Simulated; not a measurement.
The plutonium ion Pu²⁷⁺; electrons: [Kr] 4d10 4f14 5s2 5p5 (open shells shared over both j by 2j + 1). Computed with the in-house radial solver: Dirac Kohn-Sham, exchange-only B88, spin-unpolarised, spherical densities, finite nucleus.

```
Z 94
configuration [Kr] 4d10 4f14 5s2 5p5
relativity Dirac
functional b88,
spin unpolarised
j_filling average
nucleus finite rms 5.8948 fm
c 137.035999084
```

The run was one of a batch (task.json lists them), launched with:
```bash
python run_ks.py task.json out
```

Wanted: the electron density ρ(r) on a logarithmic scale.

The density falls from 3.1×10⁶ electrons/bohr³ at the inner end (r = 0.00053 bohr) to 0.001 at r = 1.48 bohr, a common measure of the size of an atom or ion. The steps in the slope mark the shells; the radial density has its minima at 0.017, 0.072 and 0.20 bohr.

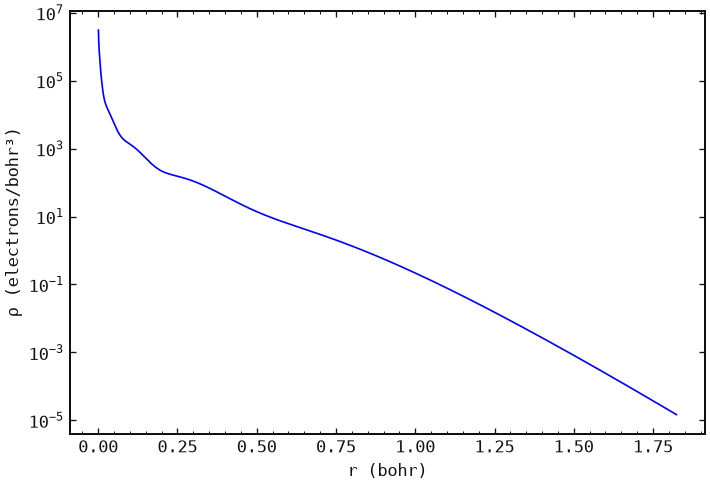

The run behind this took 0.16 s on one thread (processor not recorded).
